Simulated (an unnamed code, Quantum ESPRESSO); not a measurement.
# Work function of Cu(100), 5 layers, one monolayer of P on bridge sites, part 3 of 7

Wanted: work functions and the surface dipole of Cu(100), 5 layers, one monolayer of P on bridge sites at several levels, with their cost.

Quantum ESPRESSO 7.5; plane-wave DFT, PBE, GBRV ultrasoft pseudopotentials; geometry and cross-check by the unnamed code with PAW datasets.

So far. Step 4 (Potential by pp.x): The vacuum is flat to 0.1 meV/Å, so its level is well defined. Inside the slab the curve depends on the local part of the pseudopotentials; only the vacuum level has a meaning of its own. Step 5 (Planar and running averages): Where the running mean is not flat inside, average.x's window, rounded to the grid, doesn't match the spacings there.

## Step 6: Density by pp.x

The density shows how far the electrons spill into the vacuum.

rho.in

```
&inputpp
  prefix = 'scf'
  outdir = './out'
  filplot = 'rho.dat'
  plot_num = 0
/
```

Command:

```console
$ OMP_NUM_THREADS=1 mpirun -n 4 pp.x -in rho.in > rho.out
```

The program printed:

```text
[banner, memory and clock lines left out]
Program POST-PROC v.7.5 starts

          URL

     ./out/scf.save/

     IMPORTANT: XC functional enforced from input :
     Exchange-correlation= PBE
                           (   1   4   3   4   0   0   0)
     Any further DFT definition will be discarded
     Please, verify this is what you really want

     negative rho (up, down):  1.298E-04 0.000E+00

     Adding external electric field

     Computed dipole along edir(3) :
        Dipole               -0.0161 Ry au,         -0.0410 Debye
        Dipole field         -0.0002 Ry au,

        Potential amp.        0.0167 Ry
        Total length         47.5667 bohr

     Calling punch_plot, plot_num =   0
     Writing data to file  rho.dat
     Message from routine chdens:
     namelist plot not found or invalid, exiting
```

Read from the output:

```
electrons by integration : 100.00 e
```

The valence density, planar mean oscillates, so the rows of the table below give means over windows of 1.86 Å about each position, cut where the curve ends. Its maxima inside the range that stand out by 2 % of the span (Å: e/Å³): 8.3: 4.29, 10.1: 4.28, 11.9: 4.30, 13.8: 4.32, 15.6: 4.30, 17.6: 0.423. Its minima: 9.2: 0.305, 11.0: 0.311, 12.8: 0.296, 14.7: 0.289, 16.5: 0.281.

Mean over planes. The valence density, planar mean by z; means over each step:

```csv
z (Å),"valence density, planar mean (e/Å³)"
4.65,2.6e-4
6.51,0.0316
8.37,1.55
10.23,1.58
12.09,1.58
13.95,1.57
15.81,1.56
17.67,0.350
19.53,0.0309
21.39,1.2e-4
```

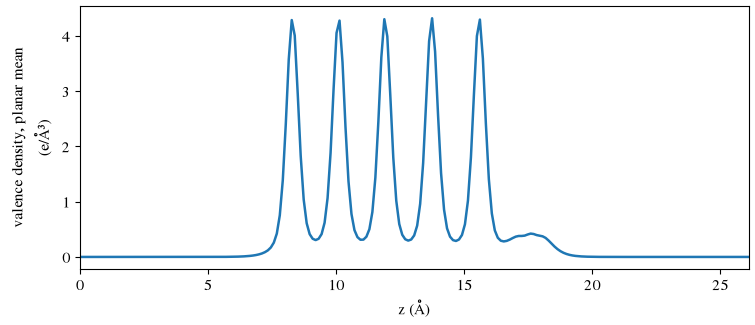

Valence density, planar mean against z.

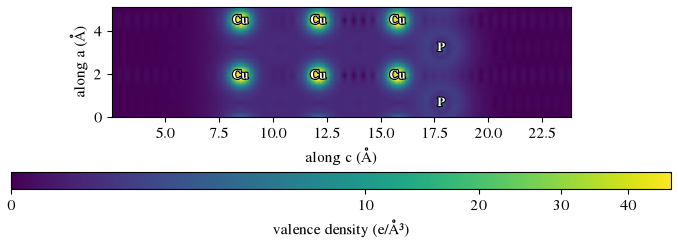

Valence density in the ca plane at fractional y = 0.000, with atoms of Cu and P within 0.2 Å of it. It is the smooth field of the valence electrons, not physical close to the nuclei. The map starts off the cell's origin, so that atoms lie inside it. The colour scale is stretched toward low values. The far vacuum is left out of the map.

The density integrates to 100.000 electrons, as the 100 of the input ask.

## Step 7: Projections on atomic orbitals

projwfc.x splits the states by atom and orbital; the spilling says how much the atomic basis misses.

pdos.in

```
&projwfc
  prefix = 'scf'
  outdir = './out'
  filpdos = 'pdos'
  Emin = -4.119
  Emax = 7.881
  DeltaE = 0.1
  ngauss = 0
  degauss = 0.01
/
```

Command:

```console
$ OMP_NUM_THREADS=1 mpirun -n 4 projwfc.x -in pdos.in > pdos.out
```

The program printed:

```text
[banner, memory and clock lines left out]
Program PROJWFC v.7.5 starts

          URL

     ./out/scf.save/

     IMPORTANT: XC functional enforced from input :
     Exchange-correlation= PBE
                           (   1   4   3   4   0   0   0)
     Any further DFT definition will be discarded
     Please, verify this is what you really want

     negative rho (up, down):  1.298E-04 0.000E+00

     Adding external electric field

     Computed dipole along edir(3) :
        Dipole               -0.0161 Ry au,         -0.0410 Debye
        Dipole field         -0.0002 Ry au,

        Potential amp.        0.0167 Ry
        Total length         47.5667 bohr

     Gaussian broadening (read from input): ngauss,degauss=   0    0.010000

     Calling projwave ....
     one sub-group per band group will be used

     linear algebra parallelized on   4 procs

  Problem Sizes
  natomwfc =           69
  nx       =           35
  nbnd     =           60
  nkstot   =           52
  npwx     =         1257
  nkb      =          108

     Atomic states used for projection
     (read from pseudopotential files):

     state #   1: atom   1 (Cu ), wfc  1 (l=0 m= 1)
     state #   2: atom   1 (Cu ), wfc  2 (l=1 m= 1)
     state #   3: atom   1 (Cu ), wfc  2 (l=1 m= 2)
     state #   4: atom   1 (Cu ), wfc  2 (l=1 m= 3)
     state #   5: atom   1 (Cu ), wfc  3 (l=2 m= 1)
     state #   6: atom   1 (Cu ), wfc  3 (l=2 m= 2)
     state #   7: atom   1 (Cu ), wfc  3 (l=2 m= 3)
     state #   8: atom   1 (Cu ), wfc  3 (l=2 m= 4)
     state #   9: atom   1 (Cu ), wfc  3 (l=2 m= 5)
     state #  10: atom   1 (Cu ), wfc  4 (l=0 m= 1)
     state #  11: atom   1 (Cu ), wfc  5 (l=1 m= 1)
     state #  12: atom   1 (Cu ), wfc  5 (l=1 m= 2)
     state #  13: atom   1 (Cu ), wfc  5 (l=1 m= 3)
     state #  14: atom   2 (Cu ), wfc  1 (l=0 m= 1)
     state #  15: atom   2 (Cu ), wfc  2 (l=1 m= 1)
     state #  16: atom   2 (Cu ), wfc  2 (l=1 m= 2)
     state #  17: atom   2 (Cu ), wfc  2 (l=1 m= 3)
     state #  18: atom   2 (Cu ), wfc  3 (l=2 m= 1)
     state #  19: atom   2 (Cu ), wfc  3 (l=2 m= 2)
     state #  20: atom   2 (Cu ), wfc  3 (l=2 m= 3)
     state #  21: atom   2 (Cu ), wfc  3 (l=2 m= 4)
     state #  22: atom   2 (Cu ), wfc  3 (l=2 m= 5)
     state #  23: atom   2 (Cu ), wfc  4 (l=0 m= 1)
     state #  24: atom   2 (Cu ), wfc  5 (l=1 m= 1)
     state #  25: atom   2 (Cu ), wfc  5 (l=1 m= 2)
     state #  26: atom   2 (Cu ), wfc  5 (l=1 m= 3)
     state #  27: atom   3 (Cu ), wfc  1 (l=0 m= 1)
     state #  28: atom   3 (Cu ), wfc  2 (l=1 m= 1)
     state #  29: atom   3 (Cu ), wfc  2 (l=1 m= 2)
     state #  30: atom   3 (Cu ), wfc  2 (l=1 m= 3)
     state #  31: atom   3 (Cu ), wfc  3 (l=2 m= 1)
     state #  32: atom   3 (Cu ), wfc  3 (l=2 m= 2)
     state #  33: atom   3 (Cu ), wfc  3 (l=2 m= 3)
     state #  34: atom   3 (Cu ), wfc  3 (l=2 m= 4)
     state #  35: atom   3 (Cu ), wfc  3 (l=2 m= 5)
     state #  36: atom   3 (Cu ), wfc  4 (l=0 m= 1)
     state #  37: atom   3 (Cu ), wfc  5 (l=1 m= 1)
     state #  38: atom   3 (Cu ), wfc  5 (l=1 m= 2)
     state #  39: atom   3 (Cu ), wfc  5 (l=1 m= 3)
     state #  40: atom   4 (Cu ), wfc  1 (l=0 m= 1)
     state #  41: atom   4 (Cu ), wfc  2 (l=1 m= 1)
     state #  42: atom   4 (Cu ), wfc  2 (l=1 m= 2)
     state #  43: atom   4 (Cu ), wfc  2 (l=1 m= 3)
     state #  44: atom   4 (Cu ), wfc  3 (l=2 m= 1)
     state #  45: atom   4 (Cu ), wfc  3 (l=2 m= 2)
     state #  46: atom   4 (Cu ), wfc  3 (l=2 m= 3)
     state #  47: atom   4 (Cu ), wfc  3 (l=2 m= 4)
     state #  48: atom   4 (Cu ), wfc  3 (l=2 m= 5)
     state #  49: atom   4 (Cu ), wfc  4 (l=0 m= 1)
     state #  50: atom   4 (Cu ), wfc  5 (l=1 m= 1)
     state #  51: atom   4 (Cu ), wfc  5 (l=1 m= 2)
     state #  52: atom   4 (Cu ), wfc  5 (l=1 m= 3)
     state #  53: atom   5 (Cu ), wfc  1 (l=0 m= 1)
     state #  54: atom   5 (Cu ), wfc  2 (l=1 m= 1)
     state #  55: atom   5 (Cu ), wfc  2 (l=1 m= 2)
     state #  56: atom   5 (Cu ), wfc  2 (l=1 m= 3)
     state #  57: atom   5 (Cu ), wfc  3 (l=2 m= 1)
     state #  58: atom   5 (Cu ), wfc  3 (l=2 m= 2)
     state #  59: atom   5 (Cu ), wfc  3 (l=2 m= 3)
     state #  60: atom   5 (Cu ), wfc  3 (l=2 m= 4)
     state #  61: atom   5 (Cu ), wfc  3 (l=2 m= 5)
     state #  62: atom   5 (Cu ), wfc  4 (l=0 m= 1)
     state #  63: atom   5 (Cu ), wfc  5 (l=1 m= 1)
     state #  64: atom   5 (Cu ), wfc  5 (l=1 m= 2)
     state #  65: atom   5 (Cu ), wfc  5 (l=1 m= 3)
     state #  66: atom   6 (P  ), wfc  1 (l=0 m= 1)
     state #  67: atom   6 (P  ), wfc  2 (l=1 m= 1)
     state #  68: atom   6 (P  ), wfc  2 (l=1 m= 2)
     state #  69: atom   6 (P  ), wfc  2 (l=1 m= 3)

[... projections of each state ...]
Lowdin Charges:

     Atom #   1: total charge =  18.8577, s =  2.5319,
     Atom #   1: total charge =  18.8577, p =  6.8858, pz=  2.2172, px=  2.3328, py=  2.3358,
     Atom #   1: total charge =  18.8577, d =  9.4401, dz2=  1.9118, dxz=  1.8892, dyz=  1.8890, dx2-y2=  1.8499, dxy=  1.9002,
     Atom #   2: total charge =  18.9585, s =  2.4592,
     Atom #   2: total charge =  18.9585, p =  7.1307, pz=  2.3916, px=  2.3695, py=  2.3696,
     Atom #   2: total charge =  18.9585, d =  9.3686, dz2=  1.8848, dxz=  1.8644, dyz=  1.8654, dx2-y2=  1.8521, dxy=  1.9020,
     Atom #   3: total charge =  18.9227, s =  2.4556,
     Atom #   3: total charge =  18.9227, p =  7.0996, pz=  2.3635, px=  2.3681, py=  2.3680,
     Atom #   3: total charge =  18.9227, d =  9.3674, dz2=  1.8984, dxz=  1.8578, dyz=  1.8562, dx2-y2=  1.8582, dxy=  1.8969,
     Atom #   4: total charge =  18.9439, s =  2.4596,
     Atom #   4: total charge =  18.9439, p =  7.1176, pz=  2.3717, px=  2.3685, py=  2.3774,
     Atom #   4: total charge =  18.9439, d =  9.3667, dz2=  1.9002, dxz=  1.8520, dyz=  1.8567, dx2-y2=  1.8575, dxy=  1.9004,
     Atom #   5: total charge =  19.0766, s =  2.4967,
     Atom #   5: total charge =  19.0766, p =  7.2022, pz=  2.4431, px=  2.4179, py=  2.3412,
     Atom #   5: total charge =  19.0766, d =  9.3777, dz2=  1.8785, dxz=  1.8090, dyz=  1.9002, dx2-y2=  1.8666, dxy=  1.9235,
     Atom #   6: total charge =   4.7308, s =  1.6146,
     Atom #   6: total charge =   4.7308, p =  3.1162, pz=  1.1768, px=  0.9467, py=  0.9926,
     Atom #   6: total charge =   4.7308, d =  0.0000, dz2=  0.0000, dxz=  0.0000, dyz=  0.0000, dx2-y2=  0.0000, dxy=  0.0000,
     Spilling Parameter:   0.0051
```

This step gave:

- spilling of the projection: 0.0051

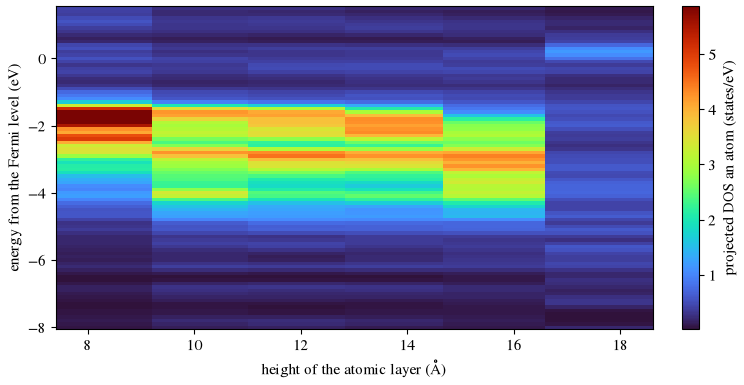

Projected DOS an atom over height of the atomic layer and energy from the Fermi level. Columns are the atomic layers from the bottom up.

The atomic orbitals miss 0.5 % of the occupied states; for empty states the projections can miss much more.

## Step 8: Ground state: open boundaries by the effective screening medium

Open boundaries by another road: assume_isolated = 'esm' with bc1, the slab centred on z = 0.

esm.in

```
&control
  prefix = 'esm'
  outdir = './out'
  pseudo_dir = './pseudo'
  calculation = 'scf'
  tprnfor = .true.
/
&system
  ibrav = 0
  nat = 6
  ntyp = 2
  ecutwfc = 40
  ecutrho = 200
  occupations = 'smearing'
  smearing = 'mv'
  degauss = 0.02
  assume_isolated = 'esm'
  esm_bc = 'bc1'
/
&electrons
  conv_thr = 1e-07
  mixing_beta = 0.4
  electron_maxstep = 120
  mixing_mode = 'local-TF'
/
ATOMIC_SPECIES
  Cu  63.5460  cu_pbe_v1.2.uspp.F.UPF
  P   30.9738  p_pbe_v1.5.uspp.F.UPF
CELL_PARAMETERS angstrom
  2.55265548010000 0.00000000000000 0.00000000000000
  0.00000000000000 2.55265548010000 0.00000000000000
  0.00000000000000 0.00000000000000 26.22000000000000
ATOMIC_POSITIONS crystal
  Cu  0.000000000000 0.000000000000 -0.177398544152
  Cu  0.500000000000 0.500000000000 -0.108557964452
  Cu  0.000000000000 0.000000000000 -0.039717384752
  Cu  0.500000000000 0.500000000000 0.030043353638
  Cu  0.000000000000 0.000000000000 0.100650373763
  P   0.500000000000 0.000000000000 0.177398544152
K_POINTS automatic
  10 10 1 0 0 0
```

Command:

```console
$ OMP_NUM_THREADS=1 mpirun -n 4 pw.x -nk 4 -in esm.in > esm.out
```

The program printed:

```text
[banner, memory and clock lines left out]
Program PWSCF v.7.5 starts
[citation notice left out]

[...]
Message from routine setup:
[...]
bravais-lattice index     =            0
     lattice parameter (alat)  =       4.8238  a.u.
     unit-cell volume          =    1152.9586 (a.u.)^3
     number of atoms/cell      =            6
     number of atomic types    =            2
     number of electrons       =       100.00
     number of Kohn-Sham states=           60
     kinetic-energy cutoff     =      40.0000  Ry
     charge density cutoff     =     200.0000  Ry
     scf convergence threshold =      1.0E-07
     mixing beta               =       0.4000
     number of iterations used =            8  local-TF  mixing
     Exchange-correlation=  SLA  PW   PBX  PBC
                           (   1   4   3   4   0   0   0)

     Effective Screening Medium Method
     Boundary Conditions: Vacuum-Slab-Vacuum
     total charge in unit cell        =   0.0000
     grid points for fit at edges     =        4

[...]
PseudoPot. # 1 for Cu read from file:
     ./pseudo/cu_pbe_v1.2.uspp.F.UPF
     Pseudo is Ultrasoft + core correction, Zval = 19.0
     Generated by new atomic code, or converted to UPF format
     Using radial grid of  867 points,  6 beta functions with:
                l(1) =   0
                l(2) =   0
                l(3) =   1
                l(4) =   1
                l(5) =   2
                l(6) =   2
     Q(r) pseudized with  8 coefficients,  rinner =    1.150   1.150   1.150
                                                       1.150   1.150

     PseudoPot. # 2 for P  read from file:
     ./pseudo/p_pbe_v1.5.uspp.F.UPF
     Pseudo is Ultrasoft + core correction, Zval =  5.0
     Generated by new atomic code, or converted to UPF format
     Using radial grid of  903 points,  6 beta functions with:
                l(1) =   0
                l(2) =   0
                l(3) =   1
                l(4) =   1
                l(5) =   2
                l(6) =   2
     Q(r) pseudized with  8 coefficients,  rinner =    1.300   1.300   1.300
                                                       1.300   1.300

     atomic species   valence    mass     pseudopotential
     Cu               19.00    63.54600     Cu( 1.00)
     P                 5.00    30.97380     P ( 1.00)

      4 Sym. Ops. (no inversion) found

[...]
number of k points=    36  Marzari-Vanderbilt smearing, width (Ry)=  0.0200
[...]
Dense  grid:    55099 G-vectors     FFT dimensions: (  24,  24, 225)

     Smooth grid:    39483 G-vectors     FFT dimensions: (  20,  20, 200)

     Initial potential from superposition of free atoms

     starting charge      94.9998, renormalised to     100.0000

     negative rho (up, down):  1.440E-04 0.000E+00
     Starting wfcs are   69 randomized atomic wfcs

     Self-consistent Calculation

     iteration #  1     ecut=    40.00 Ry     beta= 0.40
     Davidson diagonalization with overlap
     c_bands:  1 eigenvalues not converged
     c_bands:  2 eigenvalues not converged
     c_bands:  4 eigenvalues not converged
     c_bands:  5 eigenvalues not converged
     ethr =  1.00E-02,  avg # of iterations = 23.8

     negative rho (up, down):  2.008E-01 0.000E+00

     total energy              =   -1969.55071970 Ry
     estimated scf accuracy    <    1358.40344881 Ry

     iteration #  2     ecut=    40.00 Ry     beta= 0.40
[...]
c_bands:  1 eigenvalues not converged
     c_bands:  3 eigenvalues not converged
     c_bands:  5 eigenvalues not converged
     c_bands:  4 eigenvalues not converged
[...]
negative rho (up, down):  1.777E-01 0.000E+00

[...]
total energy              =   -1960.44084599 Ry
     estimated scf accuracy    <    1345.62897677 Ry

     iteration #  3     ecut=    40.00 Ry     beta= 0.40
[...]
c_bands:  2 eigenvalues not converged
     c_bands:  2 eigenvalues not converged
     c_bands:  3 eigenvalues not converged
[...]
negative rho (up, down):  1.805E-01 0.000E+00

[...]
total energy              =   -2042.85866125 Ry
     estimated scf accuracy    <     284.16644889 Ry

     iteration #  4     ecut=    40.00 Ry     beta= 0.40
[...]
negative rho (up, down):  3.482E-01 0.000E+00

[...]
total energy              =   -2038.22395896 Ry
     estimated scf accuracy    <     298.02198811 Ry

     iteration #  5     ecut=    40.00 Ry     beta= 0.40
[...]
negative rho (up, down):  2.467E-01 0.000E+00

[...]
total energy              =   -2038.01298882 Ry
     estimated scf accuracy    <     211.56870934 Ry

     iteration #  6     ecut=    40.00 Ry     beta= 0.40
[...]
negative rho (up, down):  4.014E-01 0.000E+00

[...]
total energy              =   -2032.24664402 Ry
     estimated scf accuracy    <     187.70371069 Ry

[...]
iteration # 53     ecut=    40.00 Ry     beta= 0.40
[...]
c_bands:  1 eigenvalues not converged
     c_bands:  1 eigenvalues not converged
[...]
negative rho (up, down):  7.290E-05 0.000E+00

[...]
total energy              =   -2034.35157790 Ry
     estimated scf accuracy    <       0.00000190 Ry

     iteration # 54     ecut=    40.00 Ry     beta= 0.40
[...]
c_bands:  1 eigenvalues not converged
     c_bands:  2 eigenvalues not converged
     c_bands:  1 eigenvalues not converged
     c_bands:  2 eigenvalues not converged
[...]
negative rho (up, down):  8.306E-05 0.000E+00

[...]
total energy              =   -2034.35146104 Ry
     estimated scf accuracy    <       0.00000046 Ry

     iteration # 55     ecut=    40.00 Ry     beta= 0.40
[...]
c_bands:  1 eigenvalues not converged
     c_bands:  1 eigenvalues not converged
[...]
negative rho (up, down):  1.145E-04 0.000E+00

[...]
total energy              =   -2034.35126773 Ry
     estimated scf accuracy    <       0.00000023 Ry

     iteration # 56     ecut=    40.00 Ry     beta= 0.40
[...]
c_bands:  1 eigenvalues not converged
[...]
negative rho (up, down):  1.295E-04 0.000E+00

[...]
End of self-consistent calculation

          k = 0.0000 0.0000 0.0000 (  4879 PWs)   bands (ev):

  -117.5179-117.2010-117.1689-117.1591-116.7417 -74.9706 -74.8917 -74.8006
   -74.6077 -74.5729 -74.5642 -74.5641 -74.5316 -74.5262 -74.5261 -74.5116
   -74.5074 -74.1248 -74.1242 -74.1146 -18.7070 -13.6408 -12.5937 -11.2163
    -9.9720  -9.4455  -8.9998  -8.8413  -8.6545  -8.3370  -7.9350  -7.6696
    -7.6417  -7.5700  -7.4031  -7.3570  -7.1976  -7.0512  -6.9556  -6.9252
    -6.8527  -6.8387  -6.7092  -6.5168  -6.4612  -6.4489  -6.3242  -6.1164
    -6.1148  -6.0798  -6.0299  -4.0039  -1.1738  -0.3917   0.2852   0.5822
     0.6300   0.8029   2.0807   2.8496

          k = 0.0000 0.1000 0.0000 (  4869 PWs)   bands (ev):

  -117.5174-117.2005-117.1682-117.1588-116.7412 -74.9701 -74.8912 -74.8062
   -74.6064 -74.5762 -74.5671 -74.5635 -74.5389 -74.5256 -74.5241 -74.5166
   -74.5075 -74.1297 -74.1244 -74.1142 -18.5037 -13.4016 -12.3685 -11.0154
    -9.8109  -9.3145  -8.9268  -8.7591  -8.5865  -8.3047  -7.9208  -7.6788
    -7.6179  -7.5674  -7.4506  -7.4000  -7.3931  -7.0427  -7.0311  -6.8999
    -6.8928  -6.8081  -6.7014  -6.6544  -6.6370  -6.4177  -6.3611  -6.3401
    -6.1599  -6.0774  -5.4489  -3.5312  -1.6362  -0.8429  -0.1625   0.5337
     0.7327   1.0195   2.3164   3.0353

[...]
the Fermi energy is    -4.6449 ev

!    total energy              =   -2034.35116393 Ry
     estimated scf accuracy    <       0.00000005 Ry
     smearing contrib. (-TS)   =      -0.00061310 Ry
     internal energy E=F+TS    =   -2034.35055083 Ry

     The total energy is F=E-TS. E is the sum of the following terms:
     one-electron contribution =   31710.39113157 Ry
     hartree contribution      =  -15869.73686077 Ry
     xc contribution           =    -199.86527672 Ry
     ewald contribution        =  -17675.13954491 Ry

     convergence has been achieved in  56 iterations

     negative rho (up, down):  1.295E-04 0.000E+00

     Forces acting on atoms (cartesian axes, Ry/au):

     atom    1 type  1   force =     0.00000000    0.00000000    0.00375632
     atom    2 type  1   force =     0.00000000    0.00000000   -0.00738345
     atom    3 type  1   force =     0.00000000    0.00000000    0.00446442
     atom    4 type  1   force =     0.00000000    0.00000000    0.00010084
     atom    5 type  1   force =     0.00000000    0.00000000    0.00222074
     atom    6 type  2   force =     0.00000000    0.00000000    0.00002936

     Total force =     0.009669     Total SCF correction =     0.003691
     SCF correction compared to forces is large: reduce conv_thr to get better values

[...]
```

Numbers from this step:

```
free energy                                                    : -27678.7576 eV
Fermi energy                                                   : -4.645 eV
vacuum line at the lower end of the cell, over the Fermi level : 4.543 eV
vacuum line at the upper end of the cell, over the Fermi level : 4.747 eV
```

The potential energy, planar mean oscillates, so the rows of the table below give means over windows of 1.86 Å about each position, cut where the curve ends. Its maxima inside the range that stand out by 2 % of the span (Å: eV): -3.7: -1.60, -2.0: -1.71, -0.1: -1.43, 1.8: -1.36, 3.6: -0.930. Its minima: -4.7: -20.4, -2.8: -20.5, -1.1: -20.6, 0.8: -20.5, 2.7: -20.7, 4.7: -20.3.

Electrostatic potential energy of an electron; zero at the Fermi level. The potential energy, planar mean by z; means over each step:

```csv
z (Å),"potential energy, planar mean (eV)"
-12.12,4.54
-10.26,4.54
-8.40,4.54
-6.54,3.89
-4.68,-9.24
-2.82,-9.86
-0.96,-9.75
0.90,-9.70
2.76,-9.81
4.62,-10.7
6.48,3.90
8.34,4.74
10.20,4.75
12.06,4.75
```

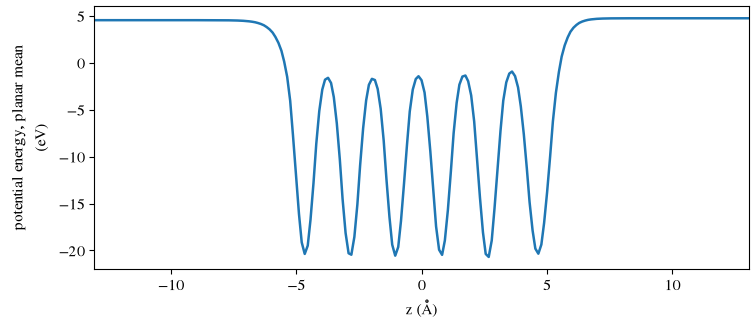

Potential energy, planar mean against z.

The vacuum levels are read from the outermost 0.7 Å of the cell on either side.

The run needed 56 iterations to bring the estimated error under 1e-07 Ry; the largest force on any atom, held or free, is 0.19 eV/Å.

The upper level is 4.747 eV against 4.763 eV from the periodic run.

[end of part 3 of 7]

[Logs are printed without paths, hosts, clocks, repeated set-up lines and the standing remarks that a program may print on its own settings, such as how far it seeks lower states.]

[Hosts, paths, dates, database ids (printed as entryN), source tags and the programs' standing remarks are cut or masked in the printed files.]

[Maps of the electrostatic potential energy from the unnamed code leave out the sawtooth potential of an applied field or a dipole correction, so their vacuum need not be flat; planar profiles and work functions include it.]
